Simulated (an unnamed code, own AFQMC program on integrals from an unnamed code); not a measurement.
# The aluminium atom (doublet): AFQMC on the coupled-cluster ladder, aug-cc-pVTZ, part 2 of 2

unnamed code, Gaussian basis, and an in-house AFQMC program on its integrals; all values are calculated; aug-cc-pVTZ, frozen cores. The steps go on from the part before.

### 12 Phaseless AFQMC, CISD trial on UHF

It reads the integrals that the CCSD(T) run on this determinant wrote.

Run with:

```bash
> afqmc ham --method phaseless --trial cisd --walkers 4000 --populations 20 --least-time 60 --time-step 0.005 --steps-per-block 50 --equilibration-blocks 28 --max-blocks 4000 --target-error 7e-05 --factor-cut 1e-05 --start spin_pure --seed 5905 --release-times 0.24,0.5,1,1.5 --release-step 0.02 --release-every 3 --taylor-order 6
```

Log:

```text
orbitals 45  electrons 2 1  factors 285 of 304
reference energy -241.87917394 Eh
CCSD correlation -0.05114827 Eh in 10 cycles, weight of the determinant in the CISD state 0.9306
energy of the start -241.930276 Eh
 block  time / (1/Eh)  mean weight  energy / Eh
     1     0.250  1.0001  -241.930345
     2     0.500  1.0000  -241.930474
     3     0.750  1.0000  -241.930632
     4     1.000  0.9999  -241.930782
     5     1.250  1.0000  -241.930916
     6     1.500  1.0000  -241.931041
     7     1.750  1.0000  -241.931197
     8     2.000  1.0000  -241.931274
     9     2.250  1.0000  -241.931387
    10     2.500  1.0000  -241.931419
    11     2.750  0.9999  -241.931480
    12     3.000  0.9999  -241.931545
    13     3.250  1.0000  -241.931652
    14     3.500  0.9999  -241.931626
    15     3.750  0.9999  -241.931579
    16     4.000  1.0000  -241.931627
    17     4.250  1.0000  -241.931581
    18     4.500  1.0000  -241.931635
    19     4.750  1.0001  -241.931676
    20     5.000  1.0000  -241.931887
    21     5.250  1.0001  -241.931641
    22     5.500  0.9999  -241.931609
    23     5.750  0.9999  -241.931681
    24     6.000  0.9998  -241.931691
    25     6.250  0.9998  -241.931599
    26     6.500  1.0000  -241.931726
    27     6.750  1.0001  -241.931730
    28     7.000  0.9997  -241.931691
    29     7.250  1.0000  -241.931696
    30     7.500  1.0000  -241.931640
    31     7.750  1.0000  -241.931598
    32     8.000  0.9999  -241.931647
    33     8.250  1.0001  -241.931739
    34     8.500  1.0001  -241.931750
    35     8.750  1.0000  -241.931851
    36     9.000  0.9998  -241.931838
    37     9.250  1.0001  -241.931833
    38     9.500  0.9999  -241.931780
    39     9.750  1.0000  -241.931886
    40    10.000  1.0001  -241.931852
    41    10.250  1.0000  -241.931865
    42    10.500  1.0000  -241.931952
    43    10.750  1.0001  -241.931878
    44    11.000  0.9999  -241.931847
    45    11.250  1.0001  -241.931827
    46    11.500  1.0001  -241.931855
    47    11.750  1.0001  -241.931808
    48    12.000  1.0001  -241.931772
    49    12.250  1.0001  -241.931879
    50    12.500  0.9999  -241.931964
    51    12.750  1.0000  -241.931995
    52    13.000  1.0000  -241.931867
    53    13.250  0.9998  -241.931790
    54    13.500  0.9999  -241.931848
    55    13.750  1.0001  -241.931825
    56    14.000  1.0001  -241.931845
    57    14.250  1.0000  -241.931863
    58    14.500  1.0000  -241.931765
    59    14.750  1.0000  -241.931787
    60    15.000  1.0000  -241.931837
    61    15.250  1.0000  -241.931868
    62    15.500  0.9997  -241.932813
    63    15.750  0.9998  -241.931927
    64    16.000  1.0000  -241.931990
    65    16.250  1.0001  -241.931746
    66    16.500  1.0001  -241.931754
    67    16.750  0.9999  -241.931796
    68    17.000  1.0002  -241.931760
    69    17.250  1.0001  -241.931832
    70    17.500  0.9999  -241.931886
    71    17.750  1.0001  -241.932016
    72    18.000  1.0000  -241.931784
    73    18.250  1.0000  -241.931796
    74    18.500  0.9999  -241.931712
    75    18.750  1.0001  -241.931778
    76    19.000  1.0001  -241.931822
    77    19.250  1.0001  -241.931658
    78    19.500  1.0001  -241.931772
error from the spread of 20 populations
released: time / (1/Eh)  energy / Eh  error  mean overlap
  0.24  -241.931826  0.000031  1.0007
  0.50  -241.931918  0.000049  0.9998
  1.00  -241.931892  0.000035  1.0023
  1.50  -241.931902  0.000015  1.0037
energy -241.931838 +/- 0.000030 Eh
```

Hardware: 1 × NVIDIA H100 80GB HBM3 with 2 threads of AMD EPYC 7R13 (Zen 3), shared host.

Energy -6583.3007 ± 0.0008 eV. Caveats: constraint bias not in the error.

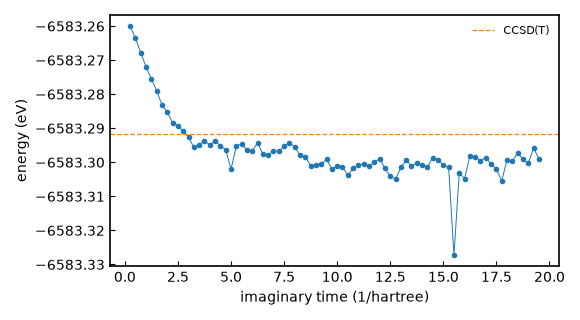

Block energies along the walk.

### 13 Phaseless AFQMC, single-determinant trial on UHF

It reads the integrals that the CCSD(T) run on this determinant wrote.

Run with:

```bash
> afqmc ham --method phaseless --trial hf --walkers 4000 --populations 20 --least-time 40 --time-step 0.005 --steps-per-block 20 --equilibration-blocks 112 --max-blocks 4000 --target-error 0.00033 --factor-cut 1e-05 --start spin_pure --seed 4099 --taylor-order 6
```

Log:

```text
orbitals 45  electrons 2 1  factors 285 of 304
reference energy -241.87917394 Eh
CCSD correlation -0.05114827 Eh in 10 cycles, weight of the determinant in the CISD state 0.9306
energy of the start -241.879318 Eh
 block  time / (1/Eh)  mean weight  energy / Eh
     1     0.100  1.0001  -241.884096
     2     0.200  1.0001  -241.888266
     3     0.300  1.0001  -241.891948
     4     0.400  1.0001  -241.895305
     5     0.500  1.0002  -241.898221
     6     0.600  1.0001  -241.900748
     7     0.700  1.0001  -241.903187
     8     0.800  1.0001  -241.905196
     9     0.900  1.0001  -241.907059
    10     1.000  1.0001  -241.908620
    13     1.300  1.0002  -241.913377
    19     1.900  0.9999  -241.920382
    25     2.500  0.9999  -241.924819
    31     3.100  1.0001  -241.927182
    37     3.700  0.9999  -241.929443
    43     4.300  1.0001  -241.929843
    49     4.900  1.0000  -241.930395
    55     5.500  1.0000  -241.930464
    61     6.100  1.0000  -241.930681
    67     6.700  1.0001  -241.931777
    73     7.300  1.0001  -241.930432
    79     7.900  1.0000  -241.928944
    85     8.500  1.0000  -241.929450
    91     9.100  0.9999  -241.929946
    97     9.700  1.0001  -241.929749
   103    10.300  1.0001  -241.931073
   109    10.900  0.9998  -241.931569
   115    11.500  0.9999  -241.931561
   121    12.100  1.0001  -241.929768
   127    12.700  0.9999  -241.929158
   133    13.300  0.9999  -241.929277
   139    13.900  0.9998  -241.929405
   145    14.500  1.0002  -241.928575
   151    15.100  1.0000  -241.929568
   157    15.700  1.0001  -241.930273
   163    16.300  0.9995  -241.930839
   169    16.900  1.0000  -241.930241
   175    17.500  1.0001  -241.930634
   181    18.100  1.0000  -241.929499
   187    18.700  1.0000  -241.928445
   193    19.300  1.0000  -241.928736
   199    19.900  1.0000  -241.928786
   205    20.500  0.9999  -241.928831
   211    21.100  1.0001  -241.928353
   217    21.700  1.0001  -241.928658
   223    22.300  1.0000  -241.929364
   229    22.900  0.9998  -241.931933
   235    23.500  0.9996  -241.929042
   241    24.100  1.0003  -241.930533
   247    24.700  1.0000  -241.928644
   253    25.300  1.0001  -241.928726
   259    25.900  0.9997  -241.927173
   265    26.500  0.9998  -241.928737
   271    27.100  1.0001  -241.928981
error from the spread of 20 populations
energy -241.929467 +/- 0.000410 Eh
```

Energy -6583.2362 ± 0.0112 eV. Caveats: constraint bias not in the error.

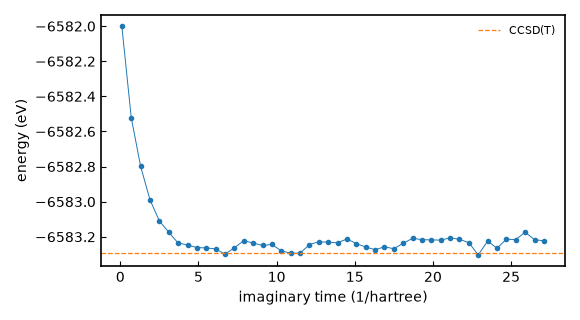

Block energies along the walk.

### 14 Free-projection AFQMC, CISD trial on UHF

It reads the integrals that the CCSD(T) run on this determinant wrote.

Run with:

```bash
> afqmc ham --method free --trial cisd --walkers 4000 --time-step 0.03 --max-blocks 4000 --target-error 0.00013 --factor-cut 1e-05 --seed 1461 --times 0,0.3,0.6,1.2,1.8,2.4,3.6,4.8,6 --taylor-order 8
```

Log:

```text
orbitals 45  electrons 2 1  factors 285 of 304
reference energy -241.87917394 Eh
CCSD correlation -0.05114827 Eh in 10 cycles, weight of the determinant in the CISD state 0.9306
repeat  energy at the last time / Eh  error
    10  -241.931965  0.000019
    20  -241.931984  0.000013
time / (1/Eh)  energy / Eh  error  mean overlap
  0.00  -241.930322  0.000000  1.0746
  0.30  -241.930893  0.000003  1.0748
  0.60  -241.931232  0.000005  1.0750
  1.20  -241.931599  0.000005  1.0741
  1.80  -241.931766  0.000005  1.0753
  2.40  -241.931858  0.000007  1.0751
  3.60  -241.931954  0.000011  1.0740
  4.80  -241.931998  0.000013  1.0728
  6.00  -241.931982  0.000011  1.0772
energy -241.931982 +/- 0.000011 Eh
```

Energy -6583.3046 ± 0.0003 eV. Caveats: remainder of the start not in the error.

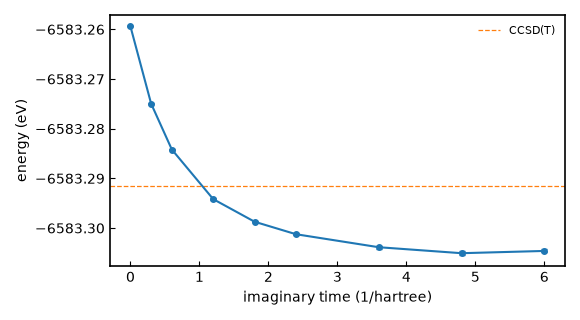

Energy against projection time, with error bars.

### 15 AFQMC on the ladder

The full CI on restricted orbitals is not used as the yardstick for these unrestricted rows.

On the UHF determinant, counted from CCSD(T) (a yardstick, not exact):

```csv
level,energy (eV),from CCSD(T) (meV),statistical error (meV)
HF,-6581.8676,+1423.9,
MP2,-6582.8499,+441.6,
CCSD,-6583.2594,+32.1,
CCSD(T),-6583.2915,0.0,
"Phaseless AFQMC, CISD trial, step 0.005, 4000 walkers",-6583.3007,-9.1,0.8
"Phaseless AFQMC, single-determinant trial, step 0.005, 4000 walkers",-6583.2362,+55.4,11.2
"Free-projection AFQMC, CISD trial, step 0.03, 4000 walkers",-6583.3046,-13.1,0.3
```

The functionals' totals stand on their own zeros and serve differences with other points: PBE -6591.404 eV; r2SCAN -6594.251 eV; PBE0 -6592.021 eV; B3LYP -6595.762 eV; wB97M-V -6594.740 eV; B2PLYP -6592.019 eV.

### 16 What came out

What follows sums up all 2 parts.

| quantity | value |
| --- | --- |
| Phaseless AFQMC, CISD trial on UHF from CCSD(T) | -9.1 ± 0.8 meV |
| Phaseless AFQMC, single-determinant trial on UHF from CCSD(T) | +55.4 ± 11.2 meV |
| Free-projection AFQMC, CISD trial on UHF from CCSD(T) | -13.1 ± 0.3 meV |

On UHF the phaseless walk with the CISD trial lies -9.1 meV from CCSD(T), 11 times its error bar. A single-determinant trial moves the result by +64.5 meV. Free projection has no constraint; at the last time it gives -13.1 ± 0.3 meV, and from a start that isn't spin pure other spins can mix in. Error bars are statistical and leave out the constraint, the time step and what remains of the start.
